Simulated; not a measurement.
CH3BrFNSSi

```yaml
atoms:
  - { symbol: C, position_ang: [0.5745, -1.6647, 0.1252] }
  - { symbol: N, position_ang: [0.8885, -0.4386, 0.1234] }
  - { symbol: Si, position_ang: [-0.1396, 0.8360, -0.4417] }
  - { symbol: F, position_ang: [-1.5418, 0.2035, -0.9649] }
  - { symbol: S, position_ang: [-0.4867, 2.2832, 1.0579] }
  - { symbol: Br, position_ang: [0.8238, 1.8516, -2.1319] }
  - { symbol: H, position_ang: [-0.3966, -2.0628, -0.2332] }
  - { symbol: H, position_ang: [1.2918, -2.4177, 0.4997] }
  - { symbol: H, position_ang: [-0.9256, 1.3632, 1.9483] }
```

All numbers below come from RKS PBE0-D4/def2-SVP.

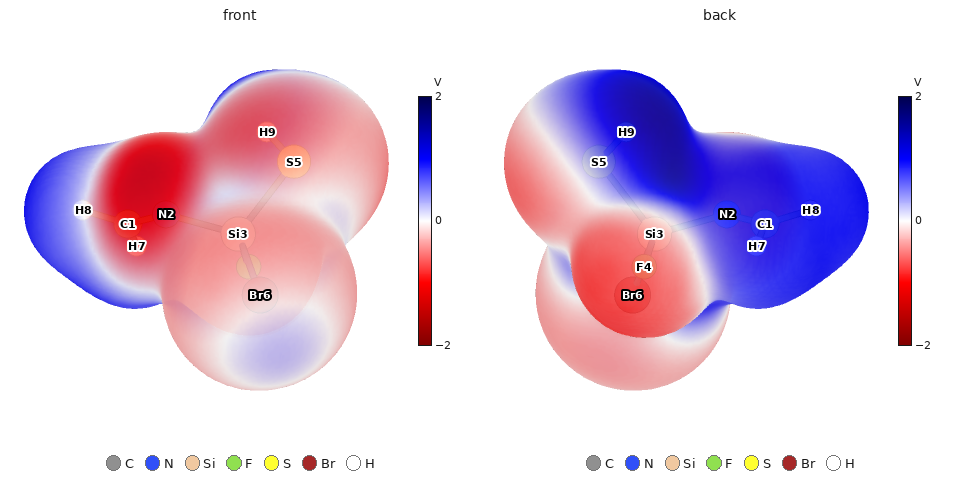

Figure 1. The molecular electrostatic potential painted on the density surface at 0.001 e/bohr³, seen from the front and from behind; the colour scale runs from red (negative) to blue (positive).

Q: Which sites attract a positive test charge, and which a negative one?

A: A positive charge is drawn to the negative regions and a negative charge to the positive ones. The most negative region (about −1.2 V, or −28 kcal/mol for a unit charge) lies over N2, the most positive (about +1.5 V, or +35 kcal/mol for a unit charge) over Si3 and H9. Br6 shows a σ-hole: about +0.2 V at the tip opposite its bond, against about −0.4 V, or −9 kcal/mol for a unit charge on its flanks. N2 is a likely acceptor of a hydrogen bond.

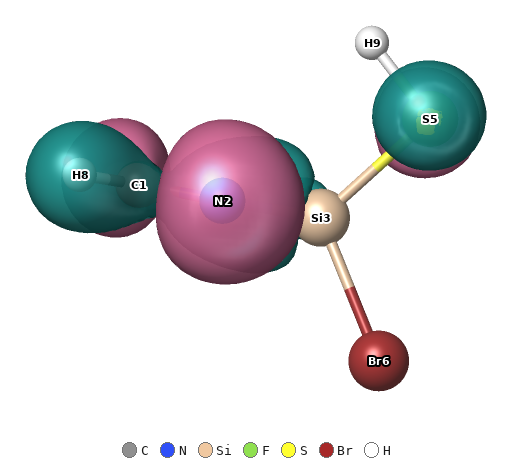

Figure 2. The HOMO at ±0.1 Å⁻³ᐟ² (teal and pink are the two phases), seen across its widest extent.

Q: What is the character of this orbital?

A: Its weight (Hirshfeld) is mainly on N2 (about 55 %), C1 (about 10 %), S5 (about 10 %), Si3 (about 10 %) and H7 (about 5 %). Its energy is −7.72 eV.

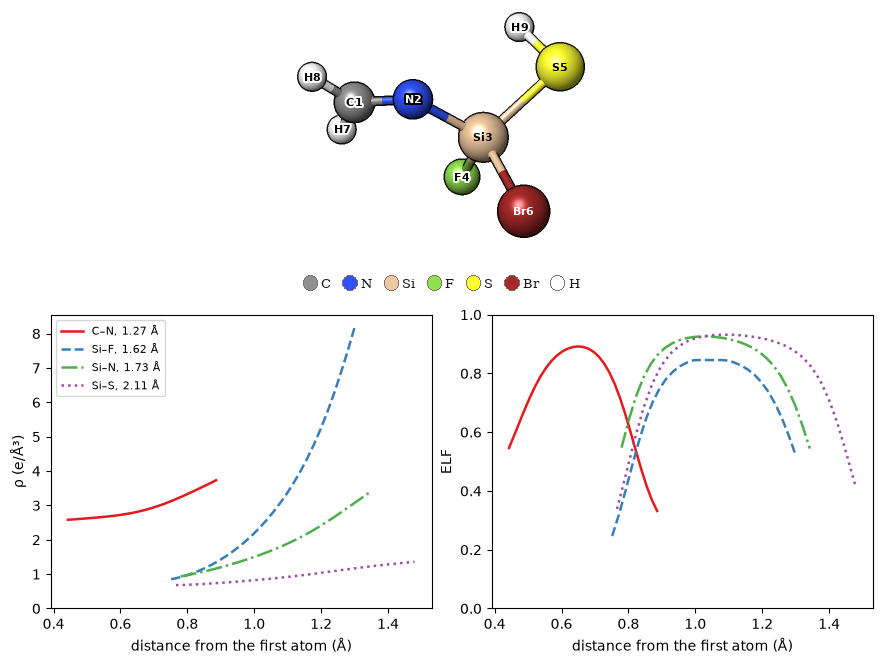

Figure 3. Electron density and electron localisation function along straight lines between neighbouring atoms. The curves leave out the atomic cores. The structure is drawn too.

Q: What can be read from the curves?

A: C–N (1.27 Å): the density is about 2.8 e/Å³ at the midpoint; the ELF peaks at about 0.90 between the atoms; a short, multiple covalent bond.
Si–F (1.62 Å): the density is about 1 e/Å³ at the midpoint; the ELF peaks at about 0.85 in the valence shell of F, 0.6 Å from its nucleus, and is about 0.50 at the midpoint.
Si–N (1.73 Å): the density is about 1.1 e/Å³ at the midpoint; the ELF peaks at about 0.95 between the atoms; a polar covalent bond.
Si–S (2.11 Å): the density is about 0.87 e/Å³ at the midpoint; the ELF peaks at about 0.95 between the atoms; a covalent bond.

The PBE0-D4/def2-SVP relaxation behind this (9 atoms in its input) took 62 s on 2 threads of Intel Xeon 6975P-C (Granite Rapids), with a peak memory of 0.38 GiB. The command was `dft run input.yaml --threads 2 --pin off --max-ram 3072MiB --backend cpu --events-out ev --progress --plain --runs-dir out`. The host was shared, and the program was a development build.
